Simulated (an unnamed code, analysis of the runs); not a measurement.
# (CH2)8 chain with amine ends, between Au electrodes: current against bias, fitted and tested on a withheld row

System: (CH2)8 chain with amine ends, between Au electrodes, 47 Au, 2 N, 8 C and 20 H in the cell. Electrodes: Au; the apex atoms were set 14.886 Å apart; the free molecule is NCCCCCCCCN. Cell as run: a = 8.825, b = 8.825, c = 28.961 Å, angles 90.0, 90.0, 60.0°, 77 atoms. From the study “(CH2)8 chain with amine ends, between Au (111) faces with adatoms”.

Method: DFT PBE, plane waves, PAW; relaxation of a junction, electrodes held but for their tips; Landauer integrals over the computed T(E), interpolated linearly between its energies (unnamed code). Semilocal functionals put a molecule's frontier levels too near the Fermi level, so conductances off resonance usually come out too high. The mesh of 4 × 4 points across the current is coarse: where the lead's channel count steps, T(E) can show bumps that belong to the mesh. The free region is short: held atoms still bear up to 0.5 eV/Å after a relaxation. Spin-orbit coupling is left out, which matters for the bands of heavy atoms. A cell with an odd number of electrons ran without spin; a level of the scatterer near the Fermi level could split if spin were allowed. The cutoff lies under the value recommended for these files.

Current from the zero-bias T(E). The two levels move by half the bias each and T(E) is held rigid.

Computed values, one withheld:

```csv
bias (V),current (μA)
0,0.000000
0.1,0.000323
0.2,?
0.3,0.000987
0.4,0.001345
0.5,0.001728
0.6,0.002089
0.7,0.002396
0.8,0.002689
```

What current should the row at bias = 0.2 V hold? Fit a suitable law to the other rows.

**Law.** With a transmission fixed at zero bias and a window split evenly, the current is odd in the bias: the first term is the conductance and the next ones follow the change of the transmission across the window. In symbols, I = c1 V + c3 V³ + c5 V⁵, with current in μA.

**Fit.** Least squares on 7 rows gives c1 = 0.00320448, c3 = 0.00135291 and c5 = -0.00174842.

| bias (V) | computed | fit | computed − fit |
| --- | --- | --- | --- |
| 0.1 | 0.000323 | 0.0003218 | 0.0000012 |
| 0.3 | 0.000987 | 0.0009936 | -0.0000066 |
| 0.4 | 0.001345 | 0.0013505 | -0.0000055 |
| 0.5 | 0.001728 | 0.0017167 | 0.0000113 |
| 0.6 | 0.002089 | 0.0020790 | 0.0000100 |
| 0.7 | 0.002396 | 0.0024133 | -0.0000173 |
| 0.8 | 0.002689 | 0.0026834 | 0.0000056 |

In this fit the linear term is a conductance of 4.1e-5 G₀ (G₀ = 77.48 μS).

**Prediction.** At bias = 0.2 V the law predicts 0.0006512 μA. The computed value is 0.000650 μA, 0.0000012 below the prediction (0.2 % of it). The row lies between fitted rows, so this is an interpolation. The miss is smaller than the rms residual of the fit, 0.0000095.

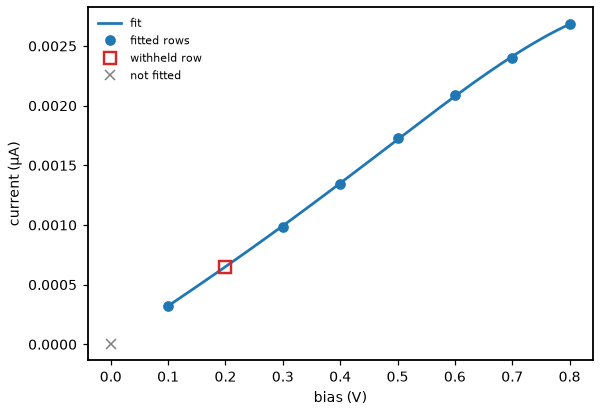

The rows, the fitted law and the withheld row.

Run time: 61 min on 16 threads of Arm Neoverse V2, shared host (unnamed code, SCF, transmission and DOS, PBE, H20Au47C8N2, 77 atoms, k-mesh 4×4×1, cutoff 420 eV).

[Logs are printed without paths, hosts, clocks, repeated set-up lines and the standing remarks that a program may print on its own settings, such as how far it seeks lower states.]

[Hosts, paths, dates, database ids (printed as entryN), source tags and the programs' standing remarks are cut or masked in the printed files.]
